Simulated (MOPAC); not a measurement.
# CH5AlOS (SMILES C[O][AlH][SH]) at PM6-D3H4

Aim: the vertical ionisation energy of CH5AlOS at PM6-D3H4, from 2 runs. 

Program for the calculation: MOPAC 23.2.5.

7 further runs of the same task are left out: 1 that didn't finish, 6 set aside as unsound or not needed.

## Step 1: The molecule

CH5AlOS has 9 atoms, charge 0, and is taken as a singlet. As SMILES, `C[O][AlH][SH]`. The shape was relaxed beforehand at PM6-D3H4. This is one conformer, not always the lowest.

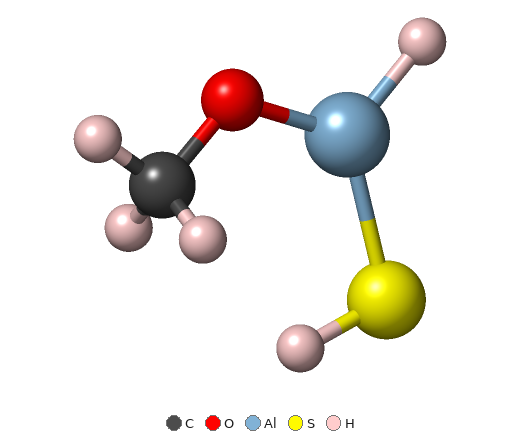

Viewed from a chosen angle; carbon dark grey, oxygen red, aluminium light blue, sulfur yellow, hydrogen pink.

## Step 2: Vibrational wavenumbers at PM6-D3H4

File calc.mop:

```
PM6-D3H4 FORCE THERMO(298,398,100) AUX(PRECISION=9) THREADS=1
CH5AlOS frequencies

C      0.475672 +1     1.139837 +1     0.251994 +1
O      0.137672 +1     0.516888 +1    -0.998982 +1
Al    -0.524140 +1    -1.086293 +1    -0.945360 +1
S     -0.843725 +1    -2.145283 +1     0.924110 +1
H     -0.427229 +1     1.285207 +1     0.882153 +1
H      1.279500 +1     0.577903 +1     0.773164 +1
H      0.862941 +1     2.128483 +1    -0.099976 +1
H     -0.884426 +1    -1.743898 +1    -2.307404 +1
H     -0.391316 +1    -1.194027 +1     1.783136 +1
```

On the command line:

```bash
$ mopac calc.mop
```

calc.out, cut to the lines that bear on the results:

```text
MOPAC v23.2.5
PM6-D3H4 CALCULATION RESULTS
[...]
           Empirical Formula: C H5 O Al S  =     9 atoms
      MOLECULAR POINT GROUP   :   Cs
[...]
 DIPOLE           X         Y         Z       TOTAL
 POINT-CHG.    -1.180    -1.314    -0.001     1.766
 HYBRID        -0.351     0.659     0.000     0.747
 SUM           -1.531    -0.654    -0.001     1.665
          GRADIENT NORM =   0.04106
[...]
          ZERO POINT ENERGY      36.242 KCAL/MOL
[...]
 FREQUENCY           125.48         C 1 -- O 2         +22.9% (301.5%)      0.0%
[...]
 FREQUENCY           152.89         C 1 -- Al3         +22.1% (381.3%)      0.0%
[...]
 FREQUENCY          2645.77         C 1 -- H 7         +60.7% ( 81.2%)     99.7%
[...]
 FREQUENCY          2650.12         C 1 -- H 5         +48.7% ( 72.7%)     98.4%
[...]
 FREQUENCY          2678.84         S 4 -- H 9         +99.8% ( 99.9%)    100.0%
[...]
 FREQUENCY          2819.24         C 1 -- H 7         +38.1% ( 58.0%)     98.2%
[...]
   TEMP. (K)   PARTITION FUNCTION   H.O.F.    ENTHALPY  HEAT CAPACITY ENTROPY
                                   KCAL/MOL   CAL/MOLE    CAL/K/MOL  CAL/K/MOL
 298.00  VIB.     0.1833D+02                  2232.8193    14.5636    13.2729
         ROT.     0.1309D+06                   888.2803     2.9808    26.3941
         INT.     0.2399D+07                  3121.0996    17.5445    39.6670
         TRA.     0.8544D+27                  1480.4672     4.9680    39.4702
         TOT.                      -56.725    4601.5668    22.5125    79.1372
 298.00  VIB.     0.1833D+02                  2232.8193    14.5636    13.2729
         ROT.     0.1309D+06                   888.2803     2.9808    26.3941
[...]
           FORCE CONSTANT IN CARTESIAN COORDINATES (Millidynes/A)
    ATOM   CHEMICAL       X               Y               Z
   NUMBER   SYMBOL  FORCE CONSTANT  FORCE CONSTANT  FORCE CONSTANT
      1       C        6.554749        6.214037        6.099561
      2       O        6.640937        5.239954        0.534774
      3      Al        6.757605        6.215296        0.750567
      4       S        4.461694        3.661146        0.081904
      5       H        1.244467        1.282696        3.010075
      6       H        1.243123        1.281047        3.013068
      7       H        0.956253        3.958278        0.622256
      8       H        3.921862        0.249689        0.131482
      9       H        3.689782        0.796397        0.023998
[...]
 * JOB ENDED NORMALLY *
[...]
```

It took 0.32 s on 1 thread of Arm Neoverse N1, shared host.

## Step 3: The doublet cation: a single-point energy at PM6-D3H4

File run.mop:

```
PM6-D3H4 CHARGE=1 UHF 1SCF DISP AUX(PRECISION=6) T=10M THREADS=1
job CH5AlOS

C      0.475672 +1     1.139837 +1     0.251994 +1
O      0.137672 +1     0.516888 +1    -0.998982 +1
Al    -0.524140 +1    -1.086293 +1    -0.945360 +1
S     -0.843725 +1    -2.145283 +1     0.924110 +1
H     -0.427229 +1     1.285207 +1     0.882153 +1
H      1.279500 +1     0.577903 +1     0.773164 +1
H      0.862941 +1     2.128483 +1    -0.099976 +1
H     -0.884426 +1    -1.743898 +1    -2.307404 +1
H     -0.391316 +1    -1.194027 +1     1.783136 +1
```

On the command line:

```bash
$ mopac run.mop
```

run.out, cut to the lines that bear on the results:

```text
MOPAC v23.2.5
PM6-D3H4 CALCULATION RESULTS
[...]
           Empirical Formula: C H5 O Al S  =     9 atoms
      MOLECULAR POINT GROUP   :   Cs
[...]
     SCF FIELD WAS ACHIEVED
[...]
                              SUM =        157.44656 KCAL/MOL = FINAL HEAT OF FORMATION
          TOTAL ENERGY            =       -699.32080 EV
          ELECTRONIC ENERGY       =      -1971.57784 EV
          CORE-CORE REPULSION     =       1272.25704 EV
          COSMO AREA              =        126.93 SQUARE ANGSTROMS
          COSMO VOLUME            =        119.46 CUBIC ANGSTROMS
          IONIZATION POTENTIAL    =         14.874977 EV
          ALPHA SOMO LUMO (EV)    =        -14.947 -6.458
          BETA  SOMO LUMO (EV)    =        -14.875 -8.969
          NO. OF ALPHA ELECTRONS  =         12
          NO. OF BETA  ELECTRONS  =         11
          MOLECULAR WEIGHT        =         92.0914         POINT GROUP:  Cs
[...]
              NET ATOMIC CHARGES AND DIPOLE CONTRIBUTIONS
  ATOM NO.   TYPE          CHARGE      No. of ELECS.   s-Pop       p-Pop       d-Pop
    1          C          -0.190577        4.1906     1.10407     3.08650
    2          O          -0.476310        6.4763     1.85364     4.62267
    3         Al           0.709556        2.2904     0.95015     1.29007     0.05023
    4          S           0.322282        5.6777     1.90316     3.60976     0.16480
    5          H           0.126169        0.8738     0.87383
    6          H           0.126176        0.8738     0.87382
    7          H           0.195059        0.8049     0.80494
    8          H          -0.014263        1.0143     1.01426
    9          H           0.201909        0.7981     0.79809
 DIPOLE           X         Y         Z       TOTAL
 POINT-CHG.    -1.124    -3.249     3.467     4.883
 HYBRID        -0.177    -0.559     0.862     1.042
 SUM           -1.301    -3.808     4.329     5.910
[...]
                    (S**2)  =    0.755789
[...]
 * JOB ENDED NORMALLY *
[...]
```

Run time: 0.06 s. Hardware: 1 thread of Arm Neoverse N1, shared host.

## Step 4: Summary of results

Level: PM6-D3H4.

| quantity | value |
| --- | --- |
| run 2, PM6-D3H4: heat of formation | -56.7 kcal/mol |
| run 2, PM6-D3H4: lowest harmonic wavenumber | 125 cm⁻¹ |
| run 2, PM6-D3H4: highest harmonic wavenumber | 2819 cm⁻¹ |
| run 2, PM6-D3H4: zero-point energy | 151.6 kJ/mol |
| doublet cation: total energy | -25.69957 Eh |
| doublet cation: HOMO energy (over α and β) | -14.88 eV |
| doublet cation: LUMO energy (over α and β) | -8.97 eV |
| doublet cation: dispersion energy | -2.83 kJ/mol |
| doublet cation: heat of formation | 157.4 kcal/mol |
| doublet cation: ⟨S²⟩ | 0.756 |
| vertical ionisation energy (to the doublet cation) | 9.287 eV |

**Reading.** The vertical ionisation energy comes to 9.29 eV (896 kJ/mol). All 21 modes (run 2, PM6-D3H4) are real, so the shape is a minimum at this level.
